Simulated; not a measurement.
**FH$_{3}$OSi···H$_{2}$···NH$_{3}$: density, localisation and related maps**

```
atom    x (Å)    y (Å)    z (Å)
  Si   0.9115   0.5220  -0.6835
   H  -2.8293   1.1352   0.5607
   H  -0.2566  -0.0169  -1.4117
   H   0.6525   1.2603   0.5615
   O   1.6688   1.6292  -1.6327
   H   0.4106  -1.8967   1.1486
   F   1.9459  -0.6818  -0.4383
   H  -2.1822   0.7655   0.5074
   N  -0.3953  -1.2844   1.1034
   H   1.8597   1.3890  -2.5402
   H  -0.6059  -0.9859   2.0479
   H  -1.1796  -1.8354   0.7769
```

The product side of a reaction path; geometry: PBE0-D4/def2-TZVP.

The calculation used RKS PBE0-D4/def2-TZVPP.

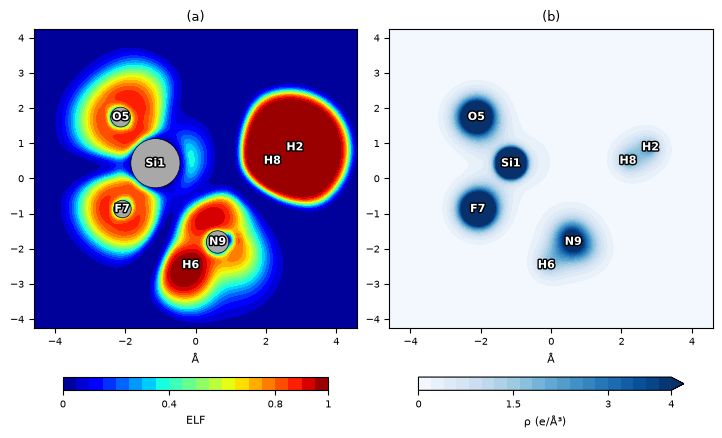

Figure 1. (a) electron localisation function; (b) electron density on the plane of atoms O5, Si1 and F7. Grey discs cover the atomic cores in the ELF map.

Q: Interpret the plot.

A: Atoms in the plane: Si, H, O, F and N.
Si1···N9 (2.86 Å): the density falls to about 0.11 e/Å³ on the way; the ELF is about 0.10 at the midpoint.
Si–F (1.61 Å): ρ at the midpoint is about 1.1 e/Å³; the ELF peaks at about 0.85 in the valence shell of F, 0.6 Å from its nucleus, and is about 0.50 at the midpoint.
Si–O (1.64 Å): the density is about 1.2 e/Å³ at the midpoint; the ELF peaks at about 0.85 between the atoms (a polar covalent bond).
H–H (0.75 Å): the density is about 1.8 e/Å³ at the midpoint; the ELF is about 1 at the midpoint.
N–H (1.01 Å): the density is about 2.9 e/Å³ at the midpoint; the ELF climbs to about 1 towards the hydrogen, as it does in any bond to H (a covalent bond by its length).
The ELF also peaks beside F7 and O5, away from the bonds: lone-pair regions.

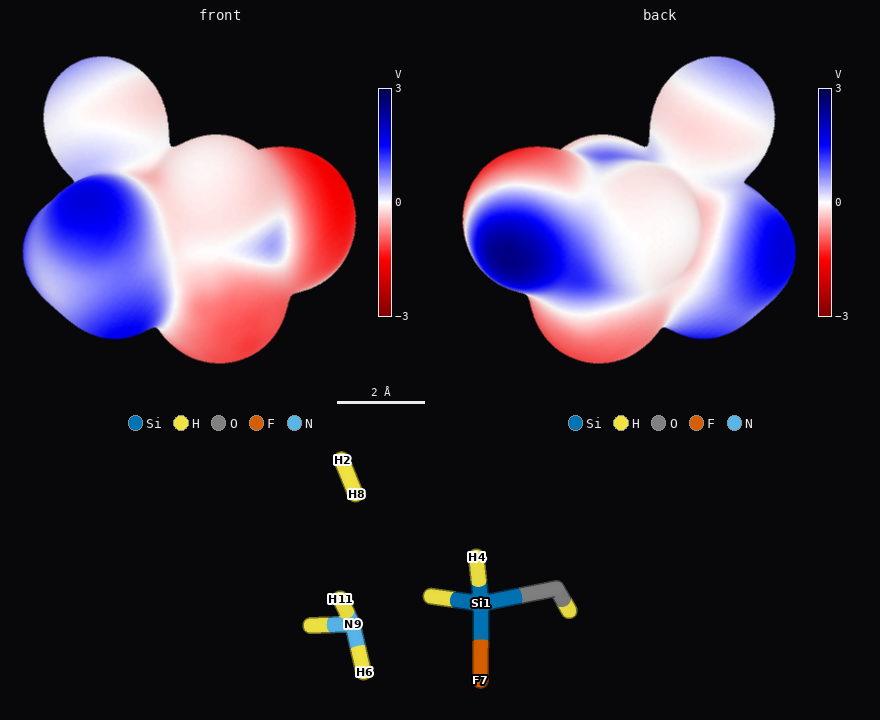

Figure 2. The molecular electrostatic potential painted on the density surface at 0.002 e/bohr³, seen from the front and from behind; red is negative and blue positive. The bare structure is drawn below in the same view.

Q: Where is the surface potential most negative and most positive?

A: The most negative region (about −1.5 V) lies over O5, the most positive (about +2.4 V) over H10. O5 is a likely acceptor of a hydrogen bond.

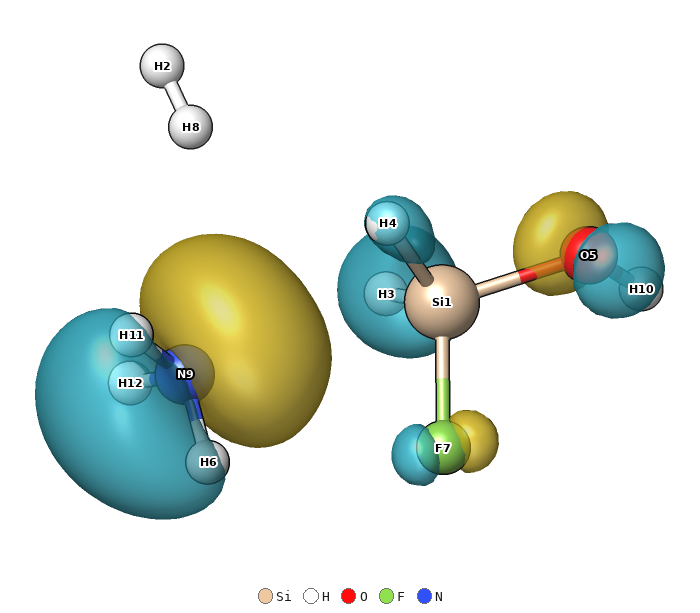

Figure 3. The HOMO at ±0.1 Å⁻³ᐟ² (yellow and cyan are the two phases), seen at a tilt.

Q: Describe this orbital and give its energy.

A: Its weight (Hirshfeld) is mainly on N9 (about 65 %); largely a lone pair of N9. Its energy is −8.11 eV.

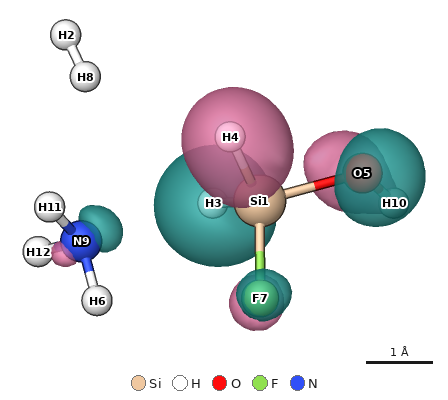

Figure 4. The HOMO−1 at ±0.15 Å⁻³ᐟ² (teal and pink are the two phases), seen at a tilt.

Q: Where does this orbital lie, and at what energy?

A: By Hirshfeld shares it lies mainly on O5 (about 25 %), Si1 (about 25 %), H3 (about 20 %) and H4 (about 15 %). Its energy is −8.80 eV.

Time and hardware: the PBE0-D4/def2-TZVPP run behind this (12 atoms in its input) needed 1.8 s of wall time on 4 threads of Arm Neoverse V2. Command: `dft run in.yaml --threads 4 --pin off --events-out ev --progress --plain --max-ram 9574MiB`. The host was shared with other jobs. The program was a development build.
